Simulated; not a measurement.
The calculation's input:

```
crystal:
  periodic: [false, false, false]
  atoms:
    - {symbol: C, position_ang: [-1.433510, 0.294568, 1.034721]}
    - {symbol: Al, position_ang: [-0.490461, 1.255809, 2.482028]}
    - {symbol: Cl, position_ang: [0.198486, -0.358026, 0.500429]}
    - {symbol: F, position_ang: [0.049966, 2.798282, 2.125995]}
    - {symbol: H, position_ang: [-1.845349, 0.873267, 0.196691]}
    - {symbol: H, position_ang: [-2.070157, -0.568339, 1.265807]}
basis:
  gaussian: {orbitals: def2-TZVPD}
hamiltonian: {xc: {name: PBE0}}
magnetization: {spin_polarized: true, initial_magnetization: 1}
output: {forces: true, orbitals: {seedname: orbitals}}
```

Command:

```sh
dft run input.yaml --threads 1 --pin off --max-ram 2610MiB --events-out events.jsonl --progress --plain --runs-dir runs
```

Geometry: PBE0-D3(BJ)/def2-SVP.

These are results of isolated molecule in a Gaussian basis; Kohn-Sham density functional theory, functional PBE0, not measurements.

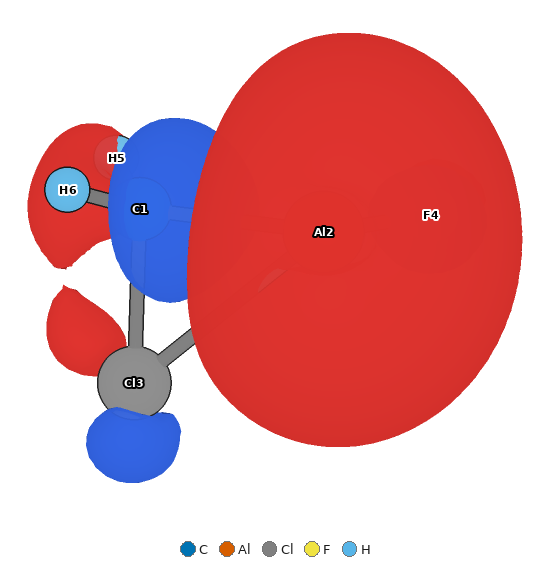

CH2AlClF (SMILES [F][Al]1[CH2][Cl]->1) (doublet). The LUMO (β) at ±0.08 Å⁻³ᐟ² (red and blue are the two phases), seen across its widest extent.

> What is the character of this orbital?

Its weight (Hirshfeld) is mainly on Al2 (about 75 %) and C1 (about 10 %). Its energy is −2.71 eV.

The run behind this (6 atoms in its input) took 20 s of wall time on one thread of Intel Xeon Platinum 8259CL (Skylake/Cascade Lake). The host was shared with other jobs. The program was a development build.
